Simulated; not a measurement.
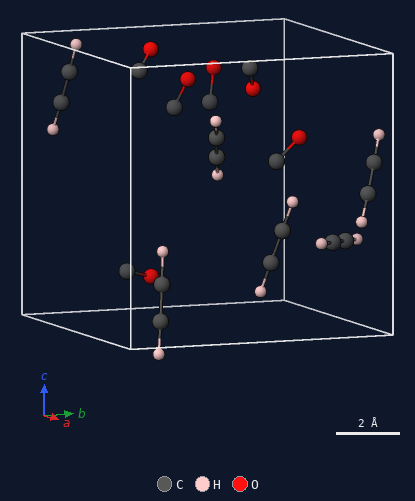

Starting frame of a dynamics run of a periodic cell with 6 C2H2 + 6 CO at 0.701 g/cm³. A ball-and-stick model of the simulation cell, seen slightly off an axis.

All numbers below come from DFT LDA, scalar-relativistic, plane waves, PAW.

The input:
```yaml
accuracy: low
crystal:
  lattice:
    - [9.157714, 0.0, 0.0]
    - [0.0, 9.157714, 0.0]
    - [0.0, 0.0, 9.157714]
  atoms:
    - { symbol: C, position: [0.90905463, 0.15127244, 0.20756915] }
    - { symbol: C, position: [0.94277539, 0.1316903, 0.08182173] }
    - { symbol: H, position: [0.97434963, 0.11263649, -0.03016133] }
    - { symbol: H, position: [0.87758493, 0.16740173, 0.31999717] }
    - { symbol: C, position: [0.60714609, 0.92715634, 0.28077945] }
    - { symbol: C, position: [0.51034348, 1.01560807, 0.27043631] }
    - { symbol: H, position: [0.42389981, 1.09554077, 0.26087771] }
    - { symbol: H, position: [0.69413354, 0.84832265, 0.2909569] }
    - { symbol: C, position: [0.93323159, 0.92636418, 0.49362064] }
    - { symbol: C, position: [0.86519485, 0.97774125, 0.59412795] }
    - { symbol: H, position: [0.80122597, 1.02304828, 0.68248853] }
    - { symbol: H, position: [0.99167616, 0.87849359, 0.40290315] }
    - { symbol: C, position: [0.19082882, 0.06429017, 0.77061792] }
    - { symbol: C, position: [0.25280563, 0.070062, 0.88645953] }
    - { symbol: H, position: [0.30770177, 0.07352352, 0.99062279] }
    - { symbol: H, position: [0.1333626, 0.05711982, 0.66780948] }
    - { symbol: C, position: [0.96515489, 0.33635209, 0.72669327] }
    - { symbol: C, position: [0.87078569, 0.37601787, 0.64411025] }
    - { symbol: H, position: [0.78825861, 0.41332904, 0.56895336] }
    - { symbol: H, position: [1.05126325, 0.29827048, 0.79770191] }
    - { symbol: C, position: [0.97158784, 0.58457616, 0.38488437] }
    - { symbol: C, position: [0.92041724, 0.5617232, 0.26584552] }
    - { symbol: H, position: [0.87552196, 0.54146349, 0.15846639] }
    - { symbol: H, position: [1.01838615, 0.60428523, 0.49165623] }
    - { symbol: O, position: [0.3722155, 0.47230209, 0.85454861] }
    - { symbol: C, position: [0.31592761, 0.44375916, 0.74881898] }
    - { symbol: O, position: [0.216888, 0.39706845, 0.1388553] }
    - { symbol: C, position: [0.26143735, 0.28632064, 0.16848913] }
    - { symbol: O, position: [0.6698446, 0.59759849, 0.85125271] }
    - { symbol: C, position: [0.74651945, 0.55362822, 0.93675043] }
    - { symbol: O, position: [0.57376447, 0.24734838, 0.99742352] }
    - { symbol: C, position: [0.64939084, 0.17234396, 0.93431594] }
    - { symbol: O, position: [0.03391284, 0.71071656, 0.84206876] }
    - { symbol: C, position: [0.06092892, 0.68472959, 0.72440119] }
    - { symbol: O, position: [0.51972927, 0.83600411, 0.64739283] }
    - { symbol: C, position: [0.53729504, 0.74184741, 0.56941733] }
basis:
  ecutwfc: 420.0
kpoints:
  mp_grid: { grid: [1, 1, 1] }
hamiltonian:
  xc: lda
scf:
  occupations: { method: fermi_dirac, width: 0.02 }
  lower_state_search: "off"
md:
  timestep: 0.75
  n_steps: 250
  ensemble: nvt_langevin
  temperature: 500.0
  initial_velocities: maxwell_boltzmann
  seed: 877768
  friction: 0.02
```

Command:
```bash
dft run input.yaml --threads 1 --pin off --max-ram 3072MiB --backend cpu --events-out ev --progress --plain --runs-dir out
```

**What does the trajectory do?**

The mean temperature in the second half is 465 K (standard deviation 38 K). The potential energy still changes at the end, so equilibrium isn't shown. The potential energy in the second half lies on average 34.5 meV per atom above the first frame. In the second half of the run the atoms are, in the root-mean-square, this far from where they began (common drift taken out): H 0.80 Å, O 0.67 Å, C 0.53 Å. The heavy atoms stay within a fraction of a molecule's size of their starting places; so short a run doesn't tell a liquid from a solid.

Along the run (each row but the first and the last is the mean over the interval that it begins):

```csv
time (fs),potential energy (meV/atom),T (K)
0.0,0.0,486
18.8,20.0,388
37.5,28.9,401
56.2,38.9,428
75.0,37.1,436
93.8,39.5,421
112.5,36.6,456
131.2,31.8,458
150.0,32.5,496
168.8,31.9,494
187.5,39.3,492
```

The paths of the atoms:

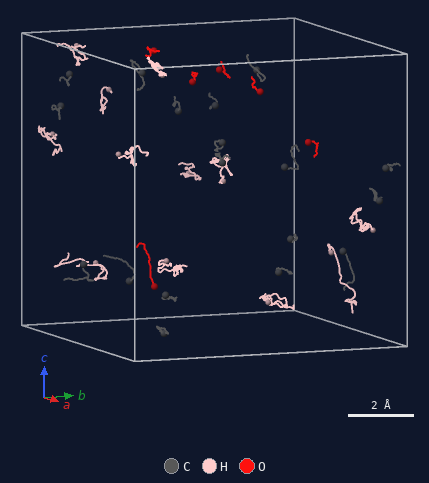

Limits of the set-up: the program's low-accuracy preset was used.

The run took 12 min on 1 thread of Arm Neoverse V2, with other jobs on the host, peak memory 0.58 GiB.
